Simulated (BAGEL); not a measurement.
# C2H2BN (SMILES B[C]C#N) at UHF/6-31G(d) (density fitting with qzvpp-jkfit, spherical functions)

What is the vertical electron affinity of C2H2BN at UHF/6-31G* (density fitting with qzvpp-jkfit, spherical functions)? 

The calculation is run with BAGEL 1.2.2.

22 further runs of the same task are left out: 1 that didn't finish, 21 set aside as unsound or not needed.

## (1) The structure to begin with

C2H2BN: 6 atoms, total charge 0, spin state triplet. SMILES: `B[C]C#N`. The shape is that of a GFN2-xTB optimisation.

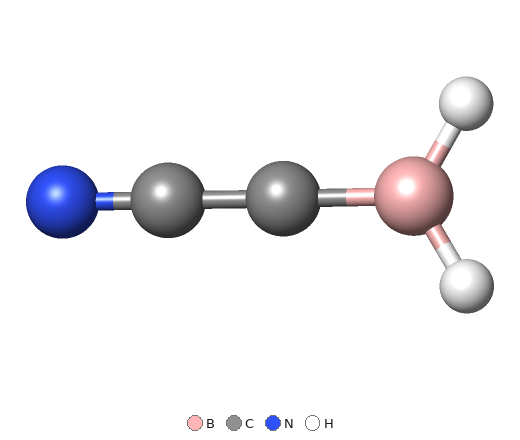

Viewed from a chosen angle; boron pink, carbon grey, nitrogen blue, hydrogen white.

## (2) A single-point energy at UHF/6-31G(d) (density fitting with qzvpp-jkfit, spherical functions)

Input file input.json:

```json
{ "bagel" : [

{
  "title" : "molecule",
  "basis" : "6-31gs.json",
  "df_basis" : "qzvpp-jkfit",
  "angstrom" : true,
  "geometry" : [
    { "atom" : "B", "xyz" : [      -0.573930,       0.997560,      -0.188130 ] },
    { "atom" : "C", "xyz" : [       0.149480,      -0.256980,       0.044000 ] },
    { "atom" : "C", "xyz" : [       0.788000,      -1.365760,       0.256030 ] },
    { "atom" : "N", "xyz" : [       1.370220,      -2.382130,       0.449290 ] },
    { "atom" : "H", "xyz" : [      -0.992760,       1.252310,      -1.252840 ] },
    { "atom" : "H", "xyz" : [      -0.741000,       1.755000,       0.691650 ] }
  ]
},

{
  "title" : "uhf",
  "nopen" : 2
},

{
  "title" : "print",
  "file" : "orbitals.molden",
  "orbitals" : true
}

]}
```

The basis set 6-31G* is read from a file made from the Basis Set Exchange's data (not shown).

The run is started by

```console
BAGEL_NUM_THREADS=1 BAGEL input.json > input.out
```

Log:

```text
* using 1 threads per process

  ===============================================================
  ===============================================================

  *** Geometry ***

  { "atom" : "B", "xyz" : [     -1.084571,      1.885115,     -0.355514 ] },
  { "atom" : "C", "xyz" : [      0.282476,     -0.485622,      0.083148 ] },
  { "atom" : "C", "xyz" : [      1.489104,     -2.580912,      0.483827 ] },
  { "atom" : "N", "xyz" : [      2.589341,     -4.501573,      0.849035 ] },
  { "atom" : "H", "xyz" : [     -1.876045,      2.366523,     -2.367524 ] },
  { "atom" : "H", "xyz" : [     -1.400287,      3.316469,      1.307029 ] },

  Number of auxiliary basis functions:      338

  Since a DF basis is specified, we compute 2- and 3-index integrals:
    o Being stored without compression. Storage requirement is 0.010 GB

  Number of basis functions:       60
  Number of electrons      :       26

    * METHOD: MOLECULE                             0.09

  *** Open-shell HF ***

  === Nuclear Repulsion ===
    74.5604095496

      * DIIS with orbital gradients will be used.

  === UHF iteration (6-31gs.json) ===
      0       -155.72932958          0.04395840           0.04
      1       -155.79962836          0.04397453           0.04
      2       -155.82291614          0.04107248           0.04
      3       -155.93311832          0.00258869           0.04
      4       -155.94033005          0.00134560           0.04
      5       -155.94368618          0.00097498           0.04
      6       -155.94705020          0.00075354           0.04
      7       -155.94934663          0.00033702           0.04
      8       -155.94953526          0.00008802           0.03
      9       -155.94954260          0.00003250           0.04
     10       -155.94954338          0.00001416           0.04
     11       -155.94954358          0.00000607           0.04
     12       -155.94954359          0.00000281           0.04
     13       -155.94954360          0.00000111           0.04
     14       -155.94954360          0.00000050           0.04
     15       -155.94954360          0.00000027           0.04
     16       -155.94954360          0.00000011           0.04
     17       -155.94954360          0.00000006           0.04
     18       -155.94954360          0.00000003           0.04
     19       -155.94954360          0.00000002           0.03
     20       -155.94954360          0.00000001           0.05
     21       -155.94954360          0.00000000           0.06
    * SCF iteration converged.

    * S^2 (UHF) is 2.3318

    * Permanent dipole moment:
           (    0.464597,    -0.810858,     0.154349) a.u.

    * METHOD: UHF                                  0.91

    * METHOD: PRINT                                0.01

  ===============================================================
```

Run time: 1.2 s. Hardware: 1 thread of Intel Xeon Platinum 8375C at 2.90GHz (Ice Lake), shared host.

## (3) The doublet anion, same level

Input file input.json:

```json
{ "bagel": [

{
  "title": "molecule",
  "basis": "6-31gs.json",
  "df_basis": "qzvpp-jkfit",
  "angstrom": true,
  "geometry": [
    { "atom": "B", "xyz": [   -0.573930,    0.997560,   -0.188130 ] },
    { "atom": "C", "xyz": [    0.149480,   -0.256980,    0.044000 ] },
    { "atom": "C", "xyz": [    0.788000,   -1.365760,    0.256030 ] },
    { "atom": "N", "xyz": [    1.370220,   -2.382130,    0.449290 ] },
    { "atom": "H", "xyz": [   -0.992760,    1.252310,   -1.252840 ] },
    { "atom": "H", "xyz": [   -0.741000,    1.755000,    0.691650 ] }
  ]
},
{ "title": "uhf", "charge": -1, "nopen": 1 },
{ "title": "print", "file": "orbitals.molden", "orbitals": true }

]}
```

The basis set 6-31G* is read from a file made from the Basis Set Exchange's data (not shown).

The run is started by

```console
BAGEL_NUM_THREADS=1 BAGEL input.json > input.out
```

Log:

```text
* using 1 threads per process

  ===============================================================
  ===============================================================

  *** Geometry ***

  { "atom" : "B", "xyz" : [     -1.084571,      1.885115,     -0.355514 ] },
  { "atom" : "C", "xyz" : [      0.282476,     -0.485622,      0.083148 ] },
  { "atom" : "C", "xyz" : [      1.489104,     -2.580912,      0.483827 ] },
  { "atom" : "N", "xyz" : [      2.589341,     -4.501573,      0.849035 ] },
  { "atom" : "H", "xyz" : [     -1.876045,      2.366523,     -2.367524 ] },
  { "atom" : "H", "xyz" : [     -1.400287,      3.316469,      1.307029 ] },

  Number of auxiliary basis functions:      338

  Since a DF basis is specified, we compute 2- and 3-index integrals:
    o Being stored without compression. Storage requirement is 0.010 GB

  Number of basis functions:       60
  Number of electrons      :       26

    * METHOD: MOLECULE                             0.10

  *** Open-shell HF ***

  === Nuclear Repulsion ===
    74.5604095496

      * DIIS with orbital gradients will be used.

  === UHF iteration (6-31gs.json) ===
      0       -155.75191111          0.04540234           0.04
      1       -155.87419169          0.03723354           0.04
      2       -155.90337398          0.03152112           0.04
      3       -155.97093073          0.00324784           0.04
      4       -155.97366435          0.00124444           0.04
      5       -155.97527196          0.00073375           0.04
      6       -155.97634286          0.00057021           0.04
      7       -155.97790700          0.00032776           0.04
      8       -155.97859652          0.00017963           0.04
      9       -155.97882881          0.00011586           0.04
     10       -155.97905031          0.00010834           0.04
     11       -155.97929194          0.00010341           0.04
     12       -155.97942527          0.00010792           0.04
     13       -155.97934115          0.00011631           0.03
     14       -155.97982702          0.00010956           0.04
     15       -155.98009438          0.00010562           0.04
     16       -155.98012421          0.00004396           0.04
     17       -155.98018997          0.00005702           0.04
     18       -155.98019791          0.00001206           0.04
     19       -155.98019843          0.00000662           0.04
     20       -155.98019871          0.00000351           0.05
     21       -155.98019856          0.00000259           0.04
     22       -155.98019864          0.00000210           0.04
     23       -155.98019875          0.00000143           0.04
     24       -155.98019877          0.00000041           0.04
     25       -155.98019878          0.00000027           0.05
     26       -155.98019878          0.00000016           0.04
     27       -155.98019878          0.00000008           0.04
     28       -155.98019878          0.00000005           0.03
     29       -155.98019878          0.00000003           0.04
     30       -155.98019878          0.00000002           0.04
     31       -155.98019878          0.00000001           0.04
     32       -155.98019878          0.00000001           0.04
    * SCF iteration converged.

    * S^2 (UHF) is 1.1161

    * Permanent dipole moment:
           (   -0.065412,     0.110490,    -0.018698) a.u.

    * METHOD: UHF                                  1.35

    * METHOD: PRINT                                0.01

  ===============================================================
```

Wall time 1.6 s (1 thread of Intel Xeon Platinum 8375C at 2.90GHz (Ice Lake), shared host).

## (4) What came out

Level: UHF/6-31G* (density fitting with qzvpp-jkfit, spherical functions).

```
                                         quantity          value
                     triplet C2H2BN: total energy  -155.94954 Eh
                    triplet C2H2BN: dipole moment         2.41 D
                             triplet C2H2BN: ⟨S²⟩          2.332
                      doublet anion: total energy  -155.98020 Eh
                              doublet anion: ⟨S²⟩          1.116
vertical electron affinity (to the doublet anion)       0.834 eV
```

What this shows: At fixed nuclei the extra electron is bound by 0.83 eV (80.5 kJ/mol). The basis has no diffuse functions, so the error can be as large as this value. ⟨S²⟩ (triplet C2H2BN) is 2.33 where a pure triplet has 2.00: the reference is spin-contaminated. ⟨S²⟩ (doublet anion) is 1.12 where a pure doublet has 0.75: the reference is spin-contaminated.
